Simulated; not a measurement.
Al$_{2}$SbP$_{3}$

Input

```
crystal:
  lattice:
    - [-1.9250341342, 6.8390869618, 2.5349460065]
    - [1.9250341342, -6.8390869618, 2.5349460065]
    - [1.9250341342, 6.8390869618, -2.5349460065]
  atoms:
    - { symbol: Al, position: [0.4125765029, 0.244553847, 0.1680226559] }
    - { symbol: Al, position: [0.0765311911, 0.244553847, 0.8319773441] }
    - { symbol: Sb, position: [0.7050777386, 0.2050777386, 0.5] }
    - { symbol: P, position: [0.3200280468, 0.0055241811, 0.3145038657] }
    - { symbol: P, position: [0.6910203155, 0.0055241811, 0.6854961343] }
    - { symbol: P, position: [0.053764195, 0.053764195, 0.0] }
kpoints:
  mp_grid: { grid: [10, 10, 10] }
  band_path:
    path:
      - [0.0, 0.0, 0.0]
      - [0.5, -0.5, 0.5]
      - [0.2698070878, -0.2698070878, 0.7301929122]
      - [-0.2698070878, 0.2698070878, 0.2698070878]
      - [0.2843463968, 0.2843463968, -0.2843463968]
      - [0.7156536032, -0.2843463968, 0.2843463968]
      - [0.0, 0.5, 0.0]
      - [0.25, 0.25, 0.25]
      - [0.5, 0.0, 0.0]
    npoints: 1
hamiltonian:
  xc: r2scan
  dispersion: rvv10
scf:
  occupations: { method: fermi_dirac, width: 0.03 }
  n_extra_bands: 5
output:
  forces: true
  stress: true
  eigenvalues: true
  write_density: true
  write_potential: true
  elf: true
  volumetric_format: npy
```

Run with:

```sh
dft run input.yaml --threads 2 --pin off --max-ram 2211MiB --backend cpu --events-out ev --progress --plain --runs-dir out
```

Below, planes, directions and counts refer to the conventional cell (a = 3.85 Å, b = 13.68 Å, c = 5.07 Å, α = 90.00°, β = 90.00°, γ = 90.00°).

Space group Imm2; a cell that goes back to a database of computed crystals (as listed there, or changed since), not necessarily the ambient phase; started from the Cu2GeS3-44 prototype, which need not be the ambient phase.

The calculation used an electronic-structure code, DFT, r2SCAN+rVV10, plane waves, PAW.

Question: What can the converged valence pseudo-density and electron localisation function tell about the bonding?

Answer: Al–P (2.34 Å): ρ at the midpoint is about 0.53 e/Å³; the ELF peaks at about 0.95 between the atoms (a shared electron pair).
Al–P (2.49 Å): ρ at the midpoint is about 0.43 e/Å³; the ELF peaks at about 0.95 between the atoms; a shared electron pair.
Sb–P (2.73 Å): ρ is about 0.37 e/Å³ halfway; the ELF peaks at about 0.85 in the valence shell of P, 0.9 Å from its nucleus, and is about 0.55 at the midpoint.

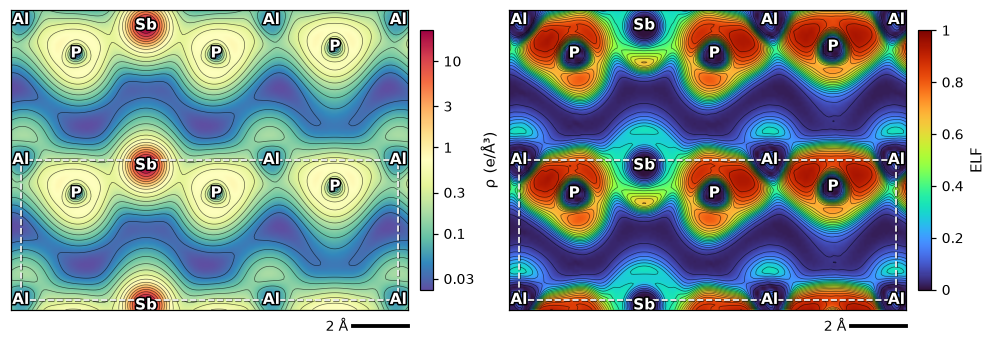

Computed valence pseudo-density and electron localisation function on the (100) plane of the conventional cell, in this order. 

The density is the valence pseudo-density of a PAW calculation; it isn't the true density close to the nuclei.

Run time: the r2SCAN+rVV10 single point behind this (6 atoms in its input) needed 87 s of wall time on 2 threads of Arm Neoverse V2, with a peak memory of 1.1 GiB. The host was shared with other jobs. The program was a development build.
